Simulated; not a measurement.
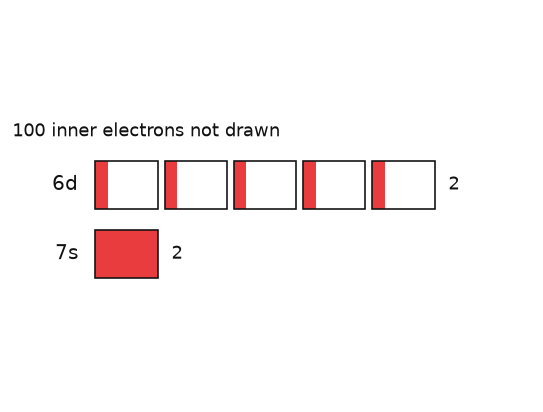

The outer shells as the input fills them: a box for each of the 2l + 1 orbitals, shaded by the share of the shell that is filled, with the electron count at the right.

**Run report: Rf, atomic calculation**

- system: the neutral rutherfordium atom in the configuration [Rn] 5f14 6d2 7s2 (open shells shared over both j by 2j + 1).
- method: Dirac Kohn-Sham, PBE, spin-unpolarised, spherical densities, point nucleus (the in-house radial solver)

## The input
```
Z 104
configuration [Rn] 5f14 6d2 7s2
relativity Dirac
functional pbe,pbe
spin unpolarised
j_filling average
nucleus point
c 137.035999084
history 20
max_iterations 63
```

Energies in input and log are in hartree, lengths in bohr.

The run was one of a batch that the task file lists, launched with:
```bash
python <driver script> task.json out
```

## The program's output
```
1s1/2   1   2.0000       -5798.49419982
2s1/2   1   2.0000       -1137.53228109
2p1/2   1   2.0000       -1099.91932340
2p3/2   1   4.0000        -834.93734758
3s1/2   1   2.0000        -297.85824020
3p1/2   1   2.0000        -280.99922717
3p3/2   1   4.0000        -217.99825884
3d3/2   1   4.0000        -193.12213586
3d5/2   1   6.0000        -181.45923722
4s1/2   1   2.0000         -81.15017899
4p1/2   1   2.0000         -73.33801931
4p3/2   1   4.0000         -55.93591080
4d3/2   1   4.0000         -44.12020057
4d5/2   1   6.0000         -41.11983822
4f5/2   1   6.0000         -25.55499539
4f7/2   1   8.0000         -24.70252847
5s1/2   1   2.0000         -19.21011395
5p1/2   1   2.0000         -15.92838668
5p3/2   1   4.0000         -11.26699595
5d3/2   1   4.0000          -6.59451014
5d5/2   1   6.0000          -5.91618790
5f5/2   1   6.0000          -0.68889932
5f7/2   1   8.0000          -0.57941443
6s1/2   1   2.0000          -2.83075779
6p1/2   1   2.0000          -1.81734723
6p3/2   1   4.0000          -1.06572875
6d3/2   1   0.8000          -0.09950665
6d5/2   1   1.2000          -0.06748875
7s1/2   1   2.0000          -0.21623144
Etot -38778.94844524852
Ekin 52042.77292147989
Encl -104371.58446762504
Eh 14156.745289220802
Exc -606.8821883241711
err 1.4064074159815653e-08
it 21
```

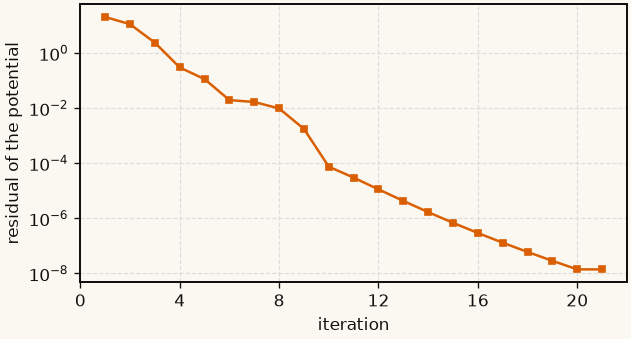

Convergence: residual of the potential against the iteration. The residual falls almost steadily, with no more than small rises or pauses. It goes from 20 to 1.4×10⁻⁸ in 21 steps.

## What the run reported

```tsv
quantity	value
outcome	converged
total energy	−38778.9484 hartree
kinetic energy	52042.7729 hartree
electron–nucleus energy	−104371.5845 hartree
Hartree energy	14156.7453 hartree
exchange–correlation energy	−606.882188 hartree
radius at density 0.001 e/bohr³	4.99 bohr
SCF iterations	21
hardware	1 thread of Arm Neoverse V1, 23 GiB of memory available, shared host
```

## What is odd here

A numerical setting was moved from its usual value: mixing history nhist = 20. The program ran to the end, and its total energy equals that of the same run with the usual input (−38778.94845 hartree) within 10⁻⁵ hartree, so the oddity leaves no trace in it.

Timing: of two timed runs behind this, the shorter took 0.33 s of wall time and the longer 3.6 s, on one thread of Arm Neoverse V1. The machines were shared, so the times are rough.
